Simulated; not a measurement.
# CsPt (built on the sites of a database entry of LiPt): phonon inputs changed

Which inputs matter for the phonons of CsPt (built on the sites of a database entry of LiPt), and which break the run?

Program: an electronic-structure code. Level of theory: DFT PBEsol, scalar-relativistic, plane waves, norm-conserving pseudopotentials. Results are calculated unless marked as measured.

The structure was built from a prototype and need not be the compound's stable phase.

## Step 1: The structure

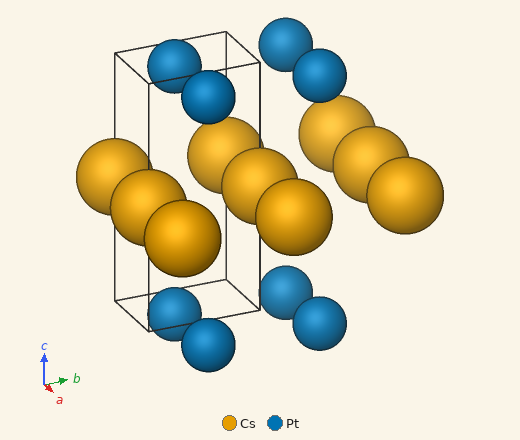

Start, viewed slightly off an axis; caesium orange, platinum blue. 2×2×1 cells are drawn. Some periodic images of atoms are drawn too.

## Step 2: Linear response at the zone centre

The cell comes from relaxations at this level that are not shown. The zone centre comes first: it holds the modes that light can see, as far as symmetry allows. No field response is asked, since the mesh shows no gap.

The input, input.yaml:

```yaml
crystal:
  lattice:
    - [3.2864672473, 0.0, 0.0]
    - [-1.6432336237, 2.8461641249, 0.0]
    - [0.0, 0.0, 5.4825948041]
  atoms:
    - { symbol: Cs, position: [0.0, 0.0, 0.5] }
    - { symbol: Pt, position: [0.6666666667, 0.3333333333, 0.0] }
kpoints:
  mp_grid: { grid: [15, 15, 8] }
hamiltonian:
  xc: pbesol
  pseudopotentials: { kind: nc }
scf:
  occupations: { method: methfessel_paxton, width: 0.2 }
output:
  eigenvalues: true
phonons:
  method: dfpt
```

The run is started by

```
> dft run input.yaml --threads 8 --pin off --max-ram 14336MiB --backend cpu --events-out ev --progress --plain --runs-dir out
```

Numbers of over 12 decimals in the logs are rounded to 6 here.

What it wrote:

```text
zone centre: on kpoints.mp_grid the ground state, and the responses unless they are solved on pairs of k-points, stand on 320 of the mesh's 1800 k-points, reduced under 4 symmetry operations, with k and −k counted as one. Each operation leaves every solved displacement unchanged or reverses it
Engine: dft, x86_64-unknown-linux-gnu
Pseudopotentials: kind: nc
Pseudopotential: Cs, nc, valence charge 9, recommended cutoff 680.284656 eV (normal), Cs.nc.paw (PseudoDojo's, or run here from an input of PseudoDojo's: the run reads no file of this project's for it)
Pseudopotential: Pt, nc, valence charge 18, recommended cutoff 1142.878222 eV (normal), Pt.nc.paw (PseudoDojo's, or run here from an input of PseudoDojo's: the run reads no file of this project's for it)
Functional definition: PBEsol
  exchange = pbesol_x
  correlation = pbesol_c
Crystal: 2 atoms, lattice volume = 51.283 Å³
Basis set: ecut = 1142.878222 eV, 4489 PW (Γ), exchange–correlation on 80×80×128 points (8 copies of the dense FFT grid, shifted against one another)
Bands: 18, of which v1, the nominal top of the filled ones, is band 14 counted from 1 (13 counted from 0)
Symmetry: 12 space group operations
k-points: 320 of 1800 (irreducible under 4 space group operations, time reversal used)
Non-local potential: Cs, projectors of the file, l = 0: 2, l = 1: 2, l = 2: 2, l = 3: 2
Non-local potential: Pt, projectors of the file, l = 0: 2, l = 1: 2, l = 2: 2, l = 3: 2
Initial density: superposition of atomic densities (chi_scale 0.1, normalization cell, long waves kept (reshape's long-wave potential 0.00 eV rms))
Initial wavefunctions: pseudopotential atomic-orbital guess
Functional: x = pbesol(κ = 0.804, μ = 0.123457), c = pbesol(β = 0.046)
SCF iter   1: F=—  HF=-4195.482620 eV  |F-HF|=—  |Δ(HF+E_count)|=         —  Δρ=2.58e-1  dr2=9.56e1  ethr=3.10e-3  ⟨swp⟩=9.9  Hψ=43720  notcnv=0
preconditioner: auto → Kerker (q_TF=auto, 2.452 Å⁻¹)  [metal: Δε(μ)=0.003 eV  Ē_g=7.849 eV  σ=0.200 eV  W_gap=0.01  n_scr=10 (ndim 8)  ℏωp=21.4 eV  f_vac=0.000  D(μ)=6.11/eV (n_scr^D=98)]
SCF iter   2: F=—  HF=-4188.447442 eV  |F-HF|=—  |Δ(HF+E_count)|=    7.04e0  S|Δr|=    0.00e0  Δρ=9.72e-2  dr2=4.95e0  ethr=3.10e-3  ⟨swp⟩=4.9  Hψ=20935  notcnv=0  defer=2
SCF iter   3: F=—  HF=-4187.314638 eV  |F-HF|=—  |Δ(HF+E_count)|=    1.13e0  S|Δr|=    0.00e0  Δρ=2.93e-2  dr2=4.06e-1  ethr=3.10e-3  ⟨swp⟩=2.1  Hψ=11924  notcnv=0  defer=79
SCF iter   4: F=—  HF=-4187.214845 eV  |F-HF|=—  |Δ(HF+E_count)|=   9.98e-2  S|Δr|=    0.00e0  Δρ=7.58e-3  dr2=1.00e-1  ethr=1.50e-3  ⟨swp⟩=2.0  Hψ=10641  notcnv=0  defer=67
SCF iter   5: F=—  HF=-4187.197839 eV  |F-HF|=—  |Δ(HF+E_count)|=   1.70e-2  S|Δr|=    0.00e0  Δρ=3.58e-3  dr2=3.29e-2  ethr=3.71e-4  ⟨swp⟩=1.0  Hψ=5781  notcnv=0  defer=67
SCF iter   6: F=—  HF=-4187.192529 eV  |F-HF|=—  |Δ(HF+E_count)|=   5.31e-3  S|Δr|=    0.00e0  Δρ=2.54e-3  dr2=1.48e-2  ethr=1.22e-4  ⟨swp⟩=1.0  Hψ=6638  notcnv=0  defer=67
SCF iter   7: F=—  HF=-4187.189872 eV  |F-HF|=—  |Δ(HF+E_count)|=   2.66e-3  S|Δr|=    0.00e0  Δρ=1.55e-3  dr2=5.08e-3  ethr=5.48e-5  ⟨swp⟩=1.0  Hψ=5810  notcnv=0  defer=67
SCF iter   8: F=—  HF=-4187.189110 eV  |F-HF|=—  |Δ(HF+E_count)|=   7.62e-4  S|Δr|=    0.00e0  Δρ=9.32e-4  dr2=1.84e-3  ethr=1.88e-5  ⟨swp⟩=1.1  Hψ=6109  notcnv=0  defer=67
SCF iter   9: F=—  HF=-4187.188714 eV  |F-HF|=—  |Δ(HF+E_count)|=   3.96e-4  S|Δr|=    0.00e0  Δρ=2.26e-4  dr2=1.16e-4  ethr=6.80e-6  ⟨swp⟩=2.2  Hψ=7260  notcnv=0  defer=67
SCF iter  10: F=—  HF=-4187.188699 eV  |F-HF|=—  |Δ(HF+E_count)|=   1.47e-5  S|Δr|=    0.00e0  Δρ=4.49e-5  dr2=7.09e-7  ethr=4.29e-7  ⟨swp⟩=2.3  Hψ=8953  notcnv=0  defer=67
SCF iter  11: F=—  HF=-4187.188879 eV  |F-HF|=—  |Δ(HF+E_count)|=   1.80e-4  S|Δr|=    0.00e0  Δρ=1.70e-5  dr2=5.65e-8  ethr=2.62e-9  ⟨swp⟩=2.4  Hψ=10476  notcnv=0  defer=67
SCF iter  12: F=—  HF=-4187.188879 eV  |F-HF|=—  |Δ(HF+E_count)|=   1.65e-8  S|Δr|=    0.00e0  Δρ=3.89e-6  dr2=3.14e-9  ethr=2.09e-10  ⟨swp⟩=2.4  Hψ=9772  notcnv=0  defer=67
SCF iter  13: F=—  HF=-4187.188879 eV  |F-HF|=—  |Δ(HF+E_count)|=  6.89e-10  S|Δr|=    0.00e0  Δρ=7.54e-7  dr2=3.02e-10  ethr=1.16e-11  ⟨swp⟩=2.1  Hψ=8857  notcnv=0  defer=67
SCF iter  14: F=—  HF=-4187.188879 eV  |F-HF|=—  |Δ(HF+E_count)|=  8.19e-12  S|Δr|=    0.00e0  Δρ=2.61e-7  dr2=1.60e-11  ethr=1.12e-12  ⟨swp⟩=2.5  Hψ=10157  notcnv=0  defer=67
SCF iter  15: F=-4187.188879 eV  HF=-4187.188879 eV  |F-HF|=0.00e0  |Δ(HF+E_count)|=  4.55e-12  S|Δr|=    0.00e0  Δρ=6.92e-8  dr2=1.82e-12  ethr=1.00e-12  ⟨swp⟩=9.5  Hψ=35742  notcnv=0
SCF 1 converged in 15 iterations: F = -4187.188879 eV  dr2 = 1.82e-12
DFPT response loops at Γ: preconditioner auto → Kerker (q_TF=auto, 2.452 Å⁻¹) (partly filled bands, converged f_vac=0.000); β = 1.00, the filter's whole step (`scf.mixing.beta` (0.50) is not read by the response loops under this deck's `scf.mixing.preconditioner`; to damp them name `kerker` or `kerker_dos`, under which they read `scf.mixing.beta`, and type it under 1.00, their step now; both keys bind the ground state too); Broyden in place of MSR1
SCF converged after 15 iterations
Stability not checked: this state was not tested for a lower state beside it, because cold or Methfessel-Paxton smearing, or corrected tetrahedra, fill the levels in a way that the test cannot read (fill_not_monotonic; see scf.lower_state_search)
Free energy (F): -4187.188879 eV
Harris-Foulkes:  -4187.188879 eV  (|F-HF|=0.00e0)
Internal energy: -4187.185239 eV  (E = F + TS)
E sigma→0 (E₀):  -4187.187969 eV
Entropy (-TS):   -0.003640 eV (-1.820 meV/atom)
Fermi energy:    12.979091 eV
--- Per-component energies (eV) ---
  E_band       = -273.171507
  E_kinetic    = 1161.041393
  E_local      = -3148.978166  (includes V_loc(G=0)·N_el)
  E_nonlocal   = 305.301417
  E_hartree    = 1000.407381
  E_xc         = -830.619591
  E_vxc        = -591.350876  (∫ρ·V_xc dr)
  E_ewald      = -2674.337673
  E_smearing   = -0.003640  (= −TS)
  E_closure    = -0.000000  (closes the sum)
  Σ components = -4187.188879   (vs F -4187.188879, Δ=0.00e0)
--- Band table (eV; the first three rows and the last of 320) ---
  k-point 0: bands = [... 10 lower, 11.3265, 11.3265, 12.0567, 12.0567, 15.7446, 18.0666, 18.1800, 18.1800]
  k-point 1: bands = [... 10 lower, 11.3190, 11.3190, 12.0608, 12.0608, 15.7108, 17.5580, 18.2168, 18.2168]
  k-point 2: bands = [... 10 lower, 11.3019, 11.3019, 12.0694, 12.0694, 15.5675, 16.4471, 18.3121, 18.3121]
  k-point 319: bands = [... 10 lower, 10.9995, 11.5080, 11.6695, 13.6058, 16.5341, 16.5533, 18.2399, 18.5431]
--- Phonons (Γ-DFPT): 4 representative perturbations + reference, on 320 of 1800 k-points (Σ response iterations 12) ---
  k mesh reduced under 4 symmetry operations, with k and −k counted as one. Each operation leaves every solved displacement unchanged or reverses it
  ASR residual: 2.349e-4 → 0.000e0 eV/Å²; symmetrization residual: 2.716e-5 eV/Å²
  ASR residual per site (eV/Å²): 8.08e-5 2.35e-4
  Γ frequencies (cm⁻¹): 0.00 0.00 0.00 25.32 25.32 102.66
  non-analytic LO–TO correction: not included (Born effective charges unavailable; polar crystals: no LO–TO splitting at Γ)
```

Elapsed: 47 s, on 8 threads of AMD EPYC 7R43, shared host; peak memory 4 GiB; 5.9 min of CPU time.

Numbers from this step:

- volume per atom: 25.64 Å³
- gap on the k-mesh: 0 eV
- sum-rule residual before enforcement: 2.35e-4 eV/Å²
- point group: -6m2
- highest optical mode at the zone centre (no LO-TO term): 102.7 cm⁻¹
- lowest optical zone-centre mode: 25.32 cm⁻¹

Patterns of degenerate modes are one choice out of their space. The modes at Γ (shares of kinetic energy by element, %):

```
mode  frequency (cm⁻¹)  symmetry  Cs %  Pt %
   1               0.0  acoustic    41    59
   2               0.0  acoustic    41    59
   3               0.0  acoustic    41    59
   4              25.3        E'    59    41
   5              25.3        E'    59    41
   6             102.7      A2''    59    41
```

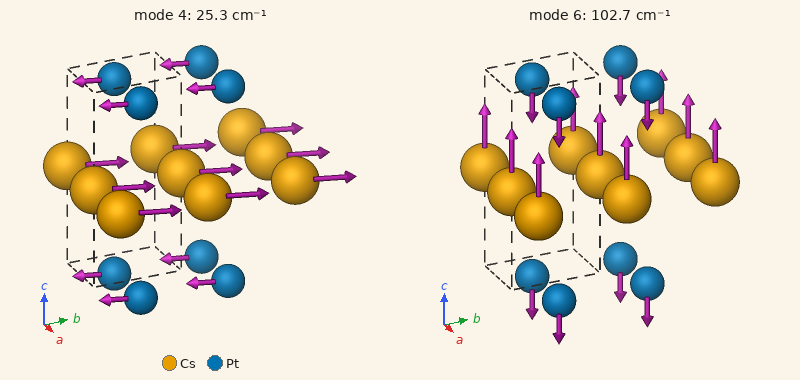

Displacement patterns of modes 4 and 6 at Γ; arrows are exaggerated. 2×2×1 cells are drawn. Some periodic images of atoms are drawn too.

Before it was imposed, the acoustic sum rule was missed by 2.3e-4 eV/Å². Small misses are needed for a sound result but don't prove that mesh and cutoff are converged. The lowest optical mode is real, 25.3 cm⁻¹.

## Step 3: Response at finite wavevector

Stability and thermal properties need the whole zone. Linear response on a 3×3×2 q mesh gives force constants as far as a supercell of that size would.

input.yaml, the sections that differ from step 2:

```yaml
phonons:
  method: dfpt
  qmesh: [3, 3, 2]
  temperatures: { t_max: 1000, t_step: 50 }
  qpath:
    path:
      - [[0.0, 0.0, 0.0], [0.5, 0.0, 0.0], [0.33333333, 0.33333333, 0.0], [0.0, 0.0, 0.0], [0.0, 0.0, 0.5], [0.5, 0.0, 0.5], [0.33333333, 0.33333333, 0.5], [0.0, 0.0, 0.5]]
      - [[0.5, 0.0, 0.5], [0.5, 0.0, 0.0]]
      - [[0.33333333, 0.33333333, 0.5], [0.33333333, 0.33333333, 0.0]]
    npoints: 10
# crystal, kpoints, hamiltonian, scf, output: as in step 2
```

What it wrote:

```text
[...]
Crystal: 2 atoms, lattice volume = 51.283 Å³
Basis set: ecut = 1142.878222 eV, 4489 PW (Γ), exchange–correlation on 80×80×128 points (8 copies of the dense FFT grid, shifted against one another)
Bands: 18, of which v1, the nominal top of the filled ones, is band 14 counted from 1 (13 counted from 0)
Symmetry: 12 space group operations
k-points: 135 of 1800 (time reversal used)
[...]
SCF iter   1: F=—  HF=-4195.482574 eV  |F-HF|=—  |Δ(HF+E_count)|=         —  Δρ=2.58e-1  dr2=9.56e1  ethr=3.10e-3  ⟨swp⟩=9.8  Hψ=18378  notcnv=0
[...]
SCF iter  15: F=-4187.188879 eV  HF=-4187.188879 eV  |F-HF|=1.82e-12  |Δ(HF+E_count)|=  2.73e-12  S|Δr|=    0.00e0  Δρ=8.85e-8  dr2=2.30e-12  ethr=1.00e-12  ⟨swp⟩=9.6  Hψ=15051  notcnv=0
SCF 1 converged in 15 iterations: F = -4187.188879 eV  dr2 = 2.30e-12
phonons: the bands overlap, so this run is a metal and interpolates without the dipole-dipole term. If the crystal is really an insulator or semiconductor, its LO-TO splitting is missing
NSCF: frozen V_eff on 135 k-points
WARN: eigensolver did not converge (k=26): 1 band(s) unlocked after 2 eigensolves, warm-restarted (20 sweeps on the last) at ethr=1.08e-12 eV (storage-precision floor; scheduled 1.00e-12 eV) (lowest unlocked band 17, counted from 0; max residual 2.58e-5 eV among the unlocked bands, 2.58e-5 eV over every band; other slots of this pass that fall short are told together in one closing line; warning suppressed until the next SCF loop or pass starts)
WARN: eigensolver did not converge in 2 slots of this pass, the one above among them; of largest residual over every band (k=55): 1 band(s) unlocked (lowest unlocked band 17, counted from 0; max residual 2.56e-4 eV among the unlocked bands, 2.56e-4 eV over every band); of lowest unlocked band (k=26): band 17
[...]
DFPT response loops at q = (0, 0, 0) (fractional): preconditioner auto → Kerker (q_TF=auto, 2.452 Å⁻¹) (partly filled bands, converged f_vac=0.000); β = 1.00, the filter's whole step (`scf.mixing.beta` (0.50) is not read by the response loops under this deck's `scf.mixing.preconditioner`; to damp them name `kerker` or `kerker_dos`, under which they read `scf.mixing.beta`, and type it under 1.00, their step now; both keys bind the ground state too); Broyden in place of MSR1
[...]
SCF converged after 15 iterations
[...]
Free energy (F): -4187.188879 eV
[...]
Internal energy: -4187.185239 eV  (E = F + TS)
E sigma→0 (E₀):  -4187.187969 eV
Entropy (-TS):   -0.003640 eV (-1.820 meV/atom)
Fermi energy:    12.979091 eV
[...]
--- Band table (eV; the first three rows and the last of 135) ---
  k-point 0: bands = [... 10 lower, 11.3265, 11.3265, 12.0567, 12.0567, 15.7446, 18.0666, 18.1800, 18.1800]
  k-point 1: bands = [... 10 lower, 11.3190, 11.3190, 12.0608, 12.0608, 15.7108, 17.5580, 18.2168, 18.2168]
  k-point 2: bands = [... 10 lower, 11.3019, 11.3019, 12.0694, 12.0694, 15.5675, 16.4471, 18.3121, 18.3121]
  k-point 134: bands = [... 10 lower, 11.0368, 11.2518, 11.5036, 14.2339, 15.0895, 18.6666, 19.0034, 19.4232]
--- Phonons (Γ-DFPT): 4 representative perturbations + reference (Σ response iterations 8) ---
  ASR residual: 3.525e-4 → 0.000e0 eV/Å²; symmetrization residual: 8.669e-6 eV/Å²
  ASR residual per site (eV/Å²): 8.40e-5 3.53e-4
  Γ frequencies (cm⁻¹): 0.00 0.00 0.00 25.32 25.32 102.66
--- Phonons (arbitrary-q DFPT): 6 irreducible q on the 3×3×2 mesh ---
  q = [0.0000, 0.0000, 0.0000] (star 1, of the zone-centre solve; hermiticity 5.66e-6, symmetrization 3.35e-11): -0.00 -0.00 0.00 25.32 25.32 102.66
  q = [0.0000, 0.0000, -0.5000] (star 1, 4 solved perturbations in 910 linear systems a pass and spin channel, the states on 320 of 1800 k-point pairs; hermiticity 2.23e-8, symmetrization 1.12e-8, the responses' own estimated error 5.0e-4 eV/Å²): 15.97 15.97 22.23 22.23 81.57 93.15
  q = [0.0000, 0.3333, 0.0000] (star 6, 6 solved perturbations on 600 of 1800 k-point pairs; hermiticity 2.87e-6, symmetrization 4.83e-10, the responses' own estimated error 5.1e-4 eV/Å²): -65.50 -36.06 12.63 81.96 91.61 156.60
[...]
sum rule: each row above includes the acoustic sum rule's correction from the zone centre's row sums; it moved no ω² by more than (0.70 cm⁻¹)²
  mesh force constants: q→R imaginary residual 2.09e-16; ASR residual 3.525e-4 → 0.000e0 eV/Å²; symmetrization residual 6.217e-15 eV/Å²
  interpolated dispersion: 93 rows × 6 modes
  density of states and harmonic sums: on the 24×24×12 q-mesh, interpolated from the force constants of a 3×3×2 supercell (no non-analytic term)
  largest difference from the sums on the solved wave vectors: F 1.70e-2 eV, S 2.04e-5 and C_V 1.88e-6 eV/K
  zero-point energy: 0.022479 eV/cell   skipped modes (ω ≤ 0): 858, of them read as no rigid motion or as one in doubt: 855 (2.033e0 modes/cell left out, lowest -85.02 cm⁻¹)   left out of the sums: 3.39e-1 of the cell's modes: C_V's classical limit lies that fraction below 3 k_B per atom; for a crystal, a wire or a layer, F and S can be off by more, and a phonons.interpolated_qmesh denser along its periods is the remedy for the sampling
```

Run time: 5 min. Hardware: 8 threads; peak memory 4.4 GiB.

Numbers from this step:

```yaml
sum_rule_residual_before_enforcement: 3.53e-4 eV/Å²
lowest_frequency_on_the_path: -85.02 cm⁻¹
highest_frequency_on_the_path_or_at_a_solved_wavevector: 180.3 cm⁻¹
lowest_mode_on_the_q_mesh_acoustic_modes_at_gamma_apart: -81.3 cm⁻¹
```

Frequencies (cm⁻¹) solved at each irreducible wavevector; negative means imaginary. Frequencies by wavevector, by row:

```
q in reciprocal lattice units  star  mode 1  mode 2  mode 3  mode 4  mode 5  mode 6
                        0 0 0     1       0       0       0    25.3    25.3   102.7
                     0 0 -0.5     1      16      16    22.2    22.2    81.6    93.2
                   0 0.3333 0     6   -65.5   -36.1    12.6      82    91.6   156.6
                0 0.3333 -0.5     6   -72.4     -35    61.9    80.9    83.7   156.2
              0.3333 0.3333 0     2   -71.2   -67.9     -23    88.7   149.5     154
           0.3333 0.3333 -0.5     2   -81.3   -69.1    43.4    86.7   149.6     154
```

Symmetry leaves 6 wavevectors to solve. The lowest mode among them, the acoustic zeros apart, lies at q = (0.333, 0.333, -0.5) and is imaginary, 81.3i cm⁻¹, so the energy falls along it. Between them the interpolated path dips to 85i cm⁻¹.

(Continued in part 2 of 2.)

[Logs are printed without paths, hosts, clocks, repeated set-up lines and the standing remarks that a program may print on its own settings, such as how far it seeks lower states.]

[Hosts, paths, dates, database ids (printed as entryN), source tags and the programs' standing remarks are cut or masked in the printed files.]
